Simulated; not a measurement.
# Ru/BeO/Ir: conductance for both polarities, part 6 of 7

Wanted: the change of resistance of Ru/BeO/Ir with the barrier's polarity. The lower electrode is Ru hcp(0001), the upper one Ir fcc(111); the barrier is BeO wurtzite(0001) (whole bilayers). In the first transport cell, after relaxation, the nearest pair of electrode and barrier is Ru–O at 2.14 Å, along the normal, at the lower face and Ir–Be at 2.51 Å, along the normal, at the upper one. All share a net of side 2.71 Å, which strains the lower electrode by -0.4 %, the upper one by -1.0 % and the barrier by +0.0 %, against typed lattice constants near PBE's. The first steps treat the bulk electrodes alone.

PBE DFT, plane waves, PAW files (the session's first sound run).

So far, transmission at the Fermi level (a spin, zone mean): step 5 (T(E) of the junction, polarity O face on the lower electrode, gap between the …) 6.2e-5; step 6 (conductance, polarity O face on the lower electrode, gap between the electrodes …) 5.1e-5. Also channels of the lower lead: step 5 1.41; step 6 1.34.

## Step 8: Transmission over a wide range of energy, polarity Be face on the lower electrode, gap between the electrodes 11.92 Å

This step: PBE DFT, plane waves, PAW files; ballistic transmission by layer matching between semi-infinite leads.

System of this step: Ru/BeO/Ir. The cell holds 27 atoms: 11 Ru, 4 Be, 4 O and 8 Ir. Cell: a = 2.710 Å, b = 2.710 Å, c = 63.083 Å, α = 90.0°, β = 90.0°, γ = 120.0°. Regions: left electrode, 11 atoms (11 Ru); barrier, 8 atoms (4 Be and 4 O); right electrode, 8 atoms (8 Ir). Vacuum lies along c.

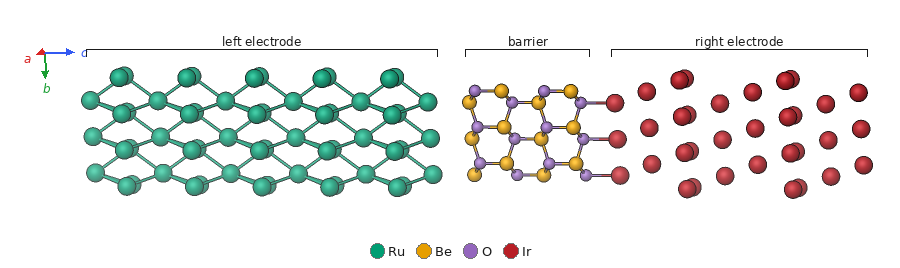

The cell of this step (ruthenium teal, beryllium orange, oxygen purple, iridium red). Bonds to atoms that aren't drawn are left out. 1×3×1 cells are drawn. Some periodic images of atoms are drawn too.

A wide window again for the changed junction, to set beside the first polarity.

Contents of input.yaml:

```yaml
crystal:
  lattice:
    - [2.71, 0.0, 0.0]
    - [-1.355, 2.3469288443, 0.0]
    - [0.0, 0.0, 63.0833987957]
  atoms:
    - { symbol: Ru, position: [0.33333333, 0.66666667, 0.1109642177] }
    - { symbol: Ru, position: [0.0, 0.0, 0.1450974084] }
    - { symbol: Ru, position: [0.33333333, 0.66666667, 0.179230599] }
    - { symbol: Ru, position: [0.0, 0.0, 0.2133637897] }
    - { symbol: Ru, position: [0.33333333, 0.66666667, 0.2474969803] }
    - { symbol: Ru, position: [0.0, 0.0, 0.281630171] }
    - { symbol: Ru, position: [0.33333333, 0.66666667, 0.3157633616] }
    - { symbol: Ru, position: [0.0, 0.0, 0.3498965522] }
    - { symbol: Ru, position: [0.33333333, 0.66666667, 0.3840297429] }
    - { symbol: Ru, position: [0.0, 0.0, 0.4181629335] }
    - { symbol: Ru, position: [0.33333333, 0.66666667, 0.4516540936] }
    - { symbol: Be, position: [0.33333333, 0.66666667, 0.4935651818] }
    - { symbol: O, position: [0.66666667, 0.33333333, 0.5016954637] }
    - { symbol: Be, position: [0.66666667, 0.33333333, 0.5285798021] }
    - { symbol: O, position: [0.33333333, 0.66666667, 0.5366899996] }
    - { symbol: Be, position: [0.33333333, 0.66666667, 0.5634959384] }
    - { symbol: O, position: [0.66666667, 0.33333333, 0.571610019] }
    - { symbol: Be, position: [0.66666667, 0.33333333, 0.5985592943] }
    - { symbol: O, position: [0.33333333, 0.66666667, 0.6059946232] }
    - { symbol: Ir, position: [0.33333333, 0.66666667, 0.6405483455] }
    - { symbol: Ir, position: [0.66666667, 0.33333333, 0.6752656632] }
    - { symbol: Ir, position: [0.0, 0.0, 0.7108940164] }
    - { symbol: Ir, position: [0.33333333, 0.66666667, 0.7465223695] }
    - { symbol: Ir, position: [0.66666667, 0.33333333, 0.7821507227] }
    - { symbol: Ir, position: [0.0, 0.0, 0.8177790759] }
    - { symbol: Ir, position: [0.33333333, 0.66666667, 0.8534074291] }
    - { symbol: Ir, position: [0.66666667, 0.33333333, 0.8890357823] }
kpoints:
  mp_grid: { grid: [12, 12, 1] }
scf:
  occupations: { method: fermi_dirac, width: 0.1 }
  max_iter: 150
hamiltonian:
  xc: pbe
output:
  transmission:
    kmesh: [18, 18]
    e_range: [-2, 3]
    de: 0.1
    leads: [[4, 6], [23, 24]]
  dos: { projected: true, e_range: [-6, 5], de: 0.05 }
  write_potential: true
  write_density: true
  volumetric_format: npy
```

Command:

```console
> dft run input.yaml --threads 4 --pin off --max-ram 12288MiB --backend cpu --events-out ev --progress --plain --runs-dir out
```

Numbers of over 12 decimals in the logs are rounded to 6 here.

The log of the run:

```text
[...]
Crystal: 27 atoms, lattice volume = 401.222 Å³
Basis set: ecut = 420 eV, 7909 PW (Γ)
Bands: 207, of which v1, the nominal top of the filled ones, is band 172 counted from 1 (171 counted from 0)
Symmetry: 6 space group operations
[...]
k-points: 19 of 144 (time reversal used)
[...]
SCF iter   1: F=—  HF=-162801.173873 eV  |F-HF|=—  |Δ(HF+E_count)|=         —  Δρ=6.66e-2  dr2=5.45e3  ethr=1.77e-3  ⟨swp⟩=7.1  Hψ=16208  notcnv=0  defer=60
[...]
SCF iter  12: F=-162796.640062 eV  HF=-162796.640062 eV  |F-HF|=1.03e-8  |Δ(HF+E_count)|=   9.78e-9  Δρ=9.55e-7  dr2=1.20e-8  ethr=2.91e-11  ⟨swp⟩=10.3  Hψ=10478  notcnv=0
SCF 1 converged in 12 iterations: F = -162796.640062 eV  dr2 = 1.20e-8
[...]
transmission: 241 of 2405 steps passed
transmission: 481 of 2405 steps passed
[...]
transmission: 2405 of 2405 steps passed
[...]
SCF converged after 12 iterations
Free energy (F): -162796.640062 eV
[...]
Internal energy: -162796.050513 eV  (E = F + TS)
E sigma→0 (E₀):  -162796.345288 eV
Entropy (-TS):   -0.589548 eV (-21.835 meV/atom)
Fermi energy:    16.204575 eV
[...]
--- Band table (eV; the first three rows and the last of 19) ---
  k-point 0: bands = [... 168 lower, 15.0257, 15.0257, 15.0714, 15.0714, 15.2469, 15.2469, 15.3465, 15.3465, ... 31 higher]
  k-point 1: bands = [... 168 lower, 14.8553, 14.9002, 15.0274, 15.0734, 15.1663, 15.1671, 15.1887, 15.2016, ... 31 higher]
  k-point 2: bands = [... 168 lower, 14.6980, 14.7530, 14.7631, 14.9649, 14.9860, 15.0346, 15.1194, 15.1459, ... 31 higher]
  k-point 18: bands = [... 168 lower, 16.4374, 16.4396, 16.4754, 16.7221, 16.7361, 16.7456, 16.8040, 16.9969, ... 31 higher]
--- Transmission ---
  basis      : 55 plane waves across, 65 finite elements along
  points     : 37, standing for a mesh of 18 x 18
[...]
channels       : 1.413580e0 a spin
[...]
slowest decay  : 0.0886 /Å at (0.2778, 0.1667)
[...]
channels       : 1.487654e0 a spin
[...]
slowest decay  : 0.0556 /Å at (0.3333, 0.3333)
  junction   : crystal 0 to crystal 1, 17.39 to 47.52 Å
    transmission   : 8.387075e-5 a spin
[...]
```

The job ended after 2.7 min (4 threads of Arm Neoverse V1, shared host; peak memory 2.9 GiB).

Numbers from this step:

* free energy: -162796.6401 eV
* Fermi energy: 16.20 eV
* transmission at the Fermi level (a spin, zone mean): 8.39e-5
* channels of the lower lead: 1.414
* channels of the upper lead: 1.488
* potential step in the lower lead: 48.9 meV
* potential step in the upper lead: 11.7 meV

One spin. Transmission, zone mean against energy, zero at the Fermi level:

| energy (eV) | transmission, zone mean |
| --- | --- |
| -2.000 | 5.3e-4 |
| -1.500 | 1.8e-4 |
| -1.000 | 6.1e-5 |
| -0.900 | 1.4e-4 |
| -0.500 | 1.4e-4 |
| -0.200 | 9.2e-5 |
| 0.000 | 8.4e-5 |
| 0.500 | 3.7e-5 |
| 1.000 | 5.9e-5 |
| 1.500 | 6.4e-5 |
| 2.000 | 6.2e-5 |
| 2.500 | 5.4e-5 |
| 2.900 | 9.2e-5 |
| 3.000 | 8.7e-5 |

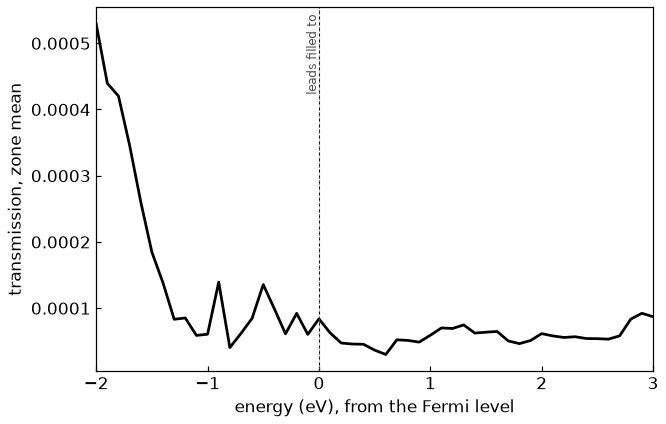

Transmission, zone mean, plotted against energy.

One spin. Table of open channels, zone mean by energy, zero at the Fermi level:

| energy (eV) | lower lead | upper lead |
| --- | --- | --- |
| -2.0000 | 1.46 | 1.68 |
| -1.8000 | 1.66 | 1.70 |
| -1.5000 | 1.72 | 1.68 |
| -1.3000 | 1.66 | 1.72 |
| -1.0000 | 1.47 | 1.46 |
| -0.8000 | 1.54 | 1.50 |
| -0.5000 | 1.56 | 1.62 |
| -0.3000 | 1.36 | 1.47 |
| 0.0000 | 1.41 | 1.49 |
| 0.2000 | 1.30 | 1.75 |
| 0.5000 | 1.36 | 1.90 |
| 0.7000 | 1.54 | 1.97 |
| 1.0000 | 1.91 | 1.37 |
| 1.2000 | 1.96 | 1.05 |
| 1.5000 | 1.69 | 0.722 |
| 1.7000 | 1.54 | 0.731 |
| 2.0000 | 0.574 | 0.778 |
| 2.2000 | 0.574 | 0.741 |
| 2.5000 | 0.630 | 0.741 |
| 2.7000 | 0.759 | 0.796 |
| 3.0000 | 0.759 | 0.833 |

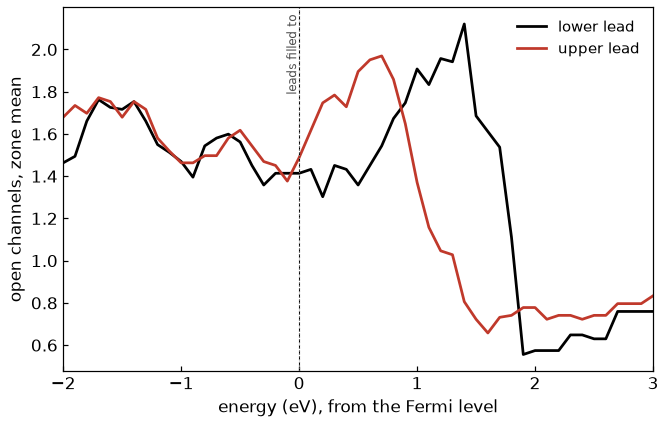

Open channels, zone mean, plotted against energy.

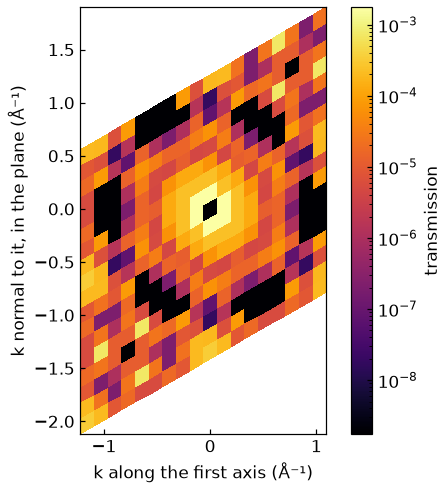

Transmission over k1 and k2. At 0.0000 eV from the Fermi level; zeros and values more than six decades under the largest are shown at that floor.

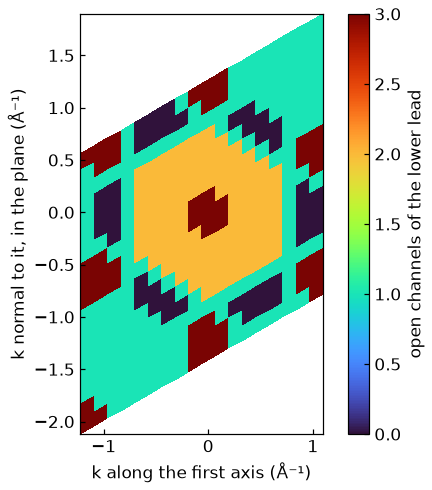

Open channels of the lower lead over k1 and k2. At 0.0000 eV from the Fermi level.

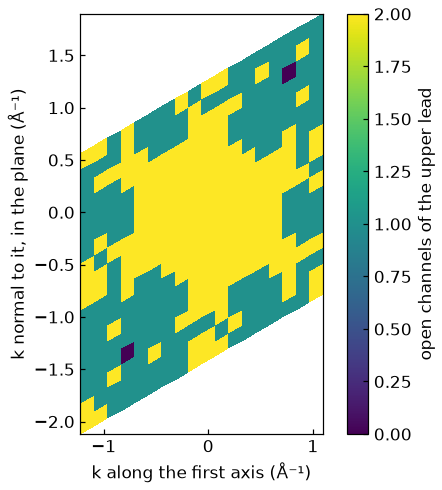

Open channels of the upper lead over k1 and k2. At 0.0000 eV from the Fermi level.

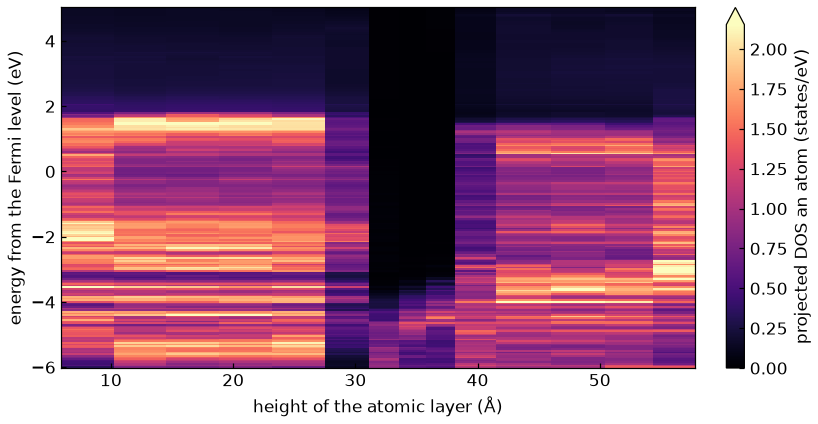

Projected DOS an atom over height of the atomic layer and energy from the Fermi level. Layers: Ru Ru Ru Ru Ru Ru Ru Ru Ru Ru Ru Be O Be O Be O Be O Ir Ir Ir Ir Ir Ir Ir Ir; projections on atoms miss part of the total, and the computed bands can run out at the top of the range; a column is the mean of 2 neighbouring layers, the last of those left over.

At the Fermi level the transmission is 8.4e-5, as a zone mean for one spin on this coarse mesh. At the Fermi level the layers of this cell's barrier hold from 2.2e-4 to 0.072 states an eV and atom. In the worse lead the potential repeats within 49 meV, which the program flags as too much for a lead, so G carries that doubt.

## Step 9: Conductance on a fine mesh, polarity Be face on the lower electrode, gap between the electrodes 11.92 Å

The conductance of the changed junction, on the mesh and energies of the first conductance run.

input.yaml, as its differences from that of step 8:

```diff
@@ -42,9 +42,5 @@
   transmission:
-    kmesh: [18, 18]
-    e_range: [-2, 3]
-    de: 0.1
+    kmesh: [36, 36]
+    e_range: [-0.26, 0.27]
+    de: 0.0375
     leads: [[4, 6], [23, 24]]
-  dos: { projected: true, e_range: [-6, 5], de: 0.05 }
-  write_potential: true
-  write_density: true
-  volumetric_format: npy
```

The log of the run:

```text
[...]
Crystal: 27 atoms, lattice volume = 401.222 Å³
Basis set: ecut = 420 eV, 7909 PW (Γ)
Bands: 207, of which v1, the nominal top of the filled ones, is band 172 counted from 1 (171 counted from 0)
Symmetry: 6 space group operations
[...]
k-points: 19 of 144 (time reversal used)
[...]
SCF iter   1: F=—  HF=-162801.173873 eV  |F-HF|=—  |Δ(HF+E_count)|=         —  Δρ=6.66e-2  dr2=5.45e3  ethr=1.77e-3  ⟨swp⟩=7.1  Hψ=16208  notcnv=0  defer=60
[...]
SCF iter  12: F=-162796.640062 eV  HF=-162796.640062 eV  |F-HF|=1.03e-8  |Δ(HF+E_count)|=   9.78e-9  Δρ=9.55e-7  dr2=1.20e-8  ethr=2.91e-11  ⟨swp⟩=10.3  Hψ=10478  notcnv=0
SCF 1 converged in 12 iterations: F = -162796.640062 eV  dr2 = 1.20e-8
[...]
transmission: 801 of 8001 steps passed
transmission: 1601 of 8001 steps passed
[...]
transmission: 8001 of 8001 steps passed
SCF converged after 12 iterations
Free energy (F): -162796.640062 eV
[...]
Internal energy: -162796.050513 eV  (E = F + TS)
E sigma→0 (E₀):  -162796.345288 eV
Entropy (-TS):   -0.589548 eV (-21.835 meV/atom)
Fermi energy:    16.204575 eV
[...]
--- Band table (eV; the first three rows and the last of 19) ---
  k-point 0: bands = [... 168 lower, 15.0257, 15.0257, 15.0714, 15.0714, 15.2469, 15.2469, 15.3465, 15.3465, ... 31 higher]
  k-point 1: bands = [... 168 lower, 14.8553, 14.9002, 15.0274, 15.0734, 15.1663, 15.1671, 15.1887, 15.2016, ... 31 higher]
  k-point 2: bands = [... 168 lower, 14.6980, 14.7530, 14.7631, 14.9649, 14.9860, 15.0346, 15.1194, 15.1459, ... 31 higher]
  k-point 18: bands = [... 168 lower, 16.4374, 16.4396, 16.4754, 16.7221, 16.7361, 16.7456, 16.8040, 16.9969, ... 31 higher]
--- Transmission ---
  basis      : 55 plane waves across, 63 finite elements along
  points     : 127, standing for a mesh of 36 x 36
[...]
filled         : 8.0 meV over the level at which it is neutral
    channels       : 1.344136e0 a spin
[...]
slowest decay  : 0.0535 /Å at (0.3056, 0.0000)
[...]
filled         : 15.3 meV under the level at which it is neutral
    channels       : 1.584877e0 a spin
[...]
slowest decay  : 0.0532 /Å at (0.3333, 0.3333)
  junction   : crystal 0 to crystal 1, 17.39 to 47.52 Å
    transmission   : 6.759506e-5 a spin
[...]
resistance     : 1.0789e1 Ω µm² beyond half of each lead's own
```

Run time: 4.7 min. Hardware: 4 threads; peak memory 2.5 GiB; 13 min of CPU time.

This step gave:

```
transmission at the Fermi level (a spin, zone mean) : 6.76e-5
channels of the lower lead                          : 1.344
channels of the upper lead                          : 1.585
ballistic conductance of the upper lead             : 1.94e15 S/m²
junction conductance                                : 9.27e10 S/m²
error estimates by source, in the log's order       : 0.1, 22.6, 23.3, 62.4, 4.8 %
resistance-area product beyond the leads            : 10.79 Ω um²
```

One spin. The transmission, zone mean by energy, zero at the Fermi level:

| energy (eV) | transmission, zone mean |
| --- | --- |
| -0.260 | 7.7e-5 |
| -0.223 | 9.6e-5 |
| -0.185 | 1.5e-4 |
| -0.147 | 1.1e-4 |
| -0.110 | 7.7e-5 |
| -0.072 | 6.2e-5 |
| -0.035 | 7.0e-5 |
| 0.003 | 6.8e-5 |
| 0.040 | 1.3e-4 |
| 0.077 | 7.7e-5 |
| 0.115 | 7.1e-5 |
| 0.152 | 3.5e-4 |
| 0.190 | 7.5e-5 |
| 0.228 | 5.7e-5 |
| 0.265 | 5.0e-5 |

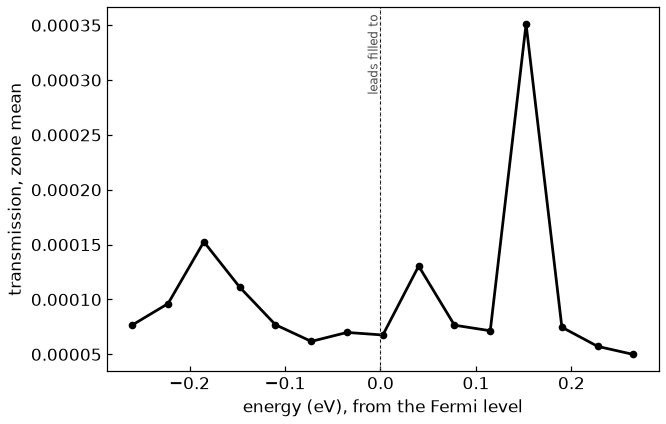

Transmission, zone mean against energy.

One spin. The open channels, zone mean by energy, zero at the Fermi level:

| energy (eV) | lower lead | upper lead |
| --- | --- | --- |
| -0.260 | 1.43 | 1.49 |
| -0.223 | 1.42 | 1.51 |
| -0.185 | 1.48 | 1.54 |
| -0.147 | 1.46 | 1.57 |
| -0.110 | 1.43 | 1.55 |
| -0.072 | 1.39 | 1.57 |
| -0.035 | 1.35 | 1.58 |
| 0.003 | 1.34 | 1.58 |
| 0.040 | 1.31 | 1.61 |
| 0.077 | 1.31 | 1.60 |
| 0.115 | 1.40 | 1.61 |
| 0.152 | 1.37 | 1.61 |
| 0.190 | 1.35 | 1.60 |
| 0.228 | 1.33 | 1.67 |
| 0.265 | 1.32 | 1.67 |

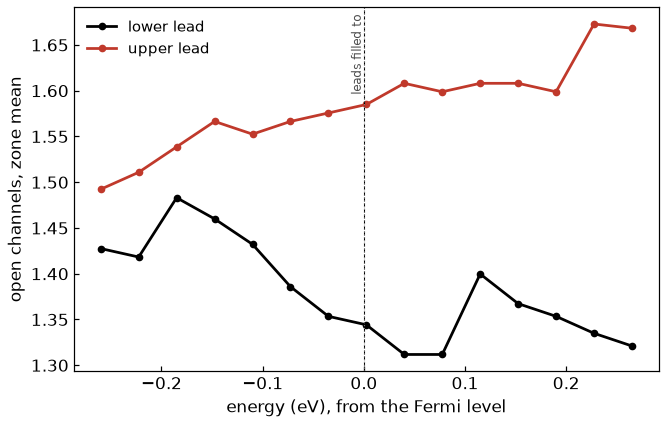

Open channels, zone mean, plotted against energy.

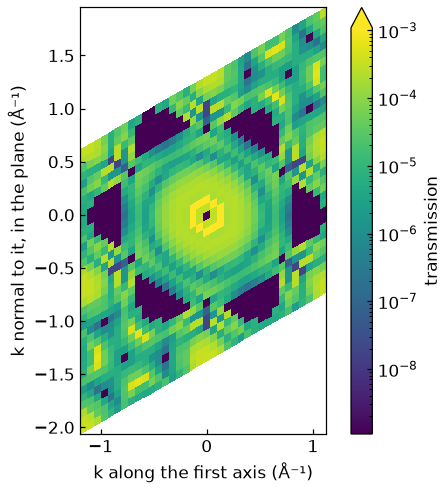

Transmission over k1 and k2. At 0.0025 eV from the Fermi level; zeros and values more than six decades under the largest are shown at that floor.

G = 9.3e10 S/m² (1/G = 10.8 Ω µm²), 1.4 times the step before of this kind, a change inside the error estimates. The largest error estimate is 62 %, from the leads' potential steps. In the worse lead the potential repeats within 49 meV, which the program flags as too much for a lead, so G carries that doubt.

## Step 10: Electroresistance

This step: Tunnel electroresistance (G_up - G_down) / G_down from the conductances of both polarities, PBE DFT, plane waves, PAW files.

No new run: the two polarities are divided.

This step gave:

```
conductance, first polarity (S/m²)  : 6.43e10
conductance, second polarity (S/m²) : 9.27e10
electroresistance                   : -31 %
```

The two conductances carry error estimates of up to 109 % and 62 %, which the ratio inherits.

(Continued in part 7 of 7.)

[Logs are printed without paths, hosts, clocks, repeated set-up lines and the standing remarks that a program may print on its own settings, such as how far it seeks lower states.]

[Hosts, paths, dates, database ids (printed as entryN), source tags and the programs' standing remarks are cut or masked in the printed files.]
